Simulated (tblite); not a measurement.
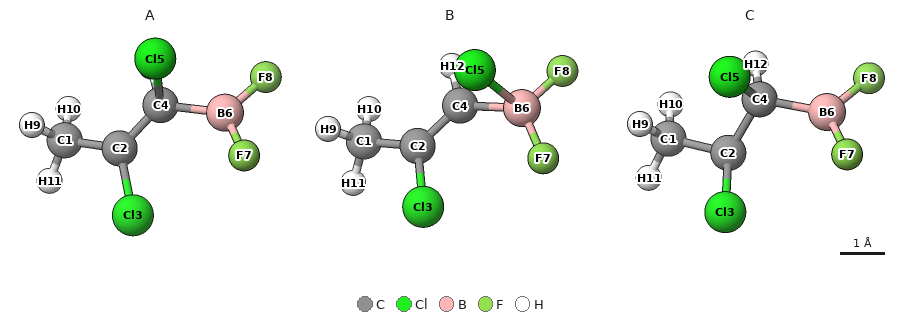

3 geometries from one relaxation of C3H4BCl2F2 (multiplicity 2), in shuffled order. Style: ball-and-stick. Shown at a tilt.

The calculation used GFN2-xTB geometry optimisation, gas phase in tblite 0.8.0. 

> Order the frames from highest to lowest energy.

C, A, B. They are steps 0, 26, 81, at +131.3 kJ/mol, +15.2 kJ/mol relative to the last. After 81 geometry steps the energy has fallen by 131.3 kJ/mol. The largest move after the best rigid fit is that of Cl5, 1.09 Å. Largest moves by element: Cl 1.09 Å, F 0.57 Å, H 0.39 Å, C 0.37 Å, B 0.26 Å. Among the contacts that change: Cl5–B6 2.767 → 2.016 Å, C4–Cl5 1.795 → 2.357 Å, C2–C4 1.544 → 1.358 Å, B6–F8 1.448 → 1.340 Å. New bonds form: Cl5–B6 (2.77 → 2.02 Å). Bonds break: C4–Cl5 (1.79 → 2.36 Å). Bond angles that change, for instance: C2–C4–B6 110.6° → 128.3°, C1–C2–C4 112.4° → 123.7°, C2–C4–H12 108.8° → 117.1°. The run took 0.89 s on 1 thread of Intel(R) Xeon(R) Processor @ 2.70GHz (shared host).
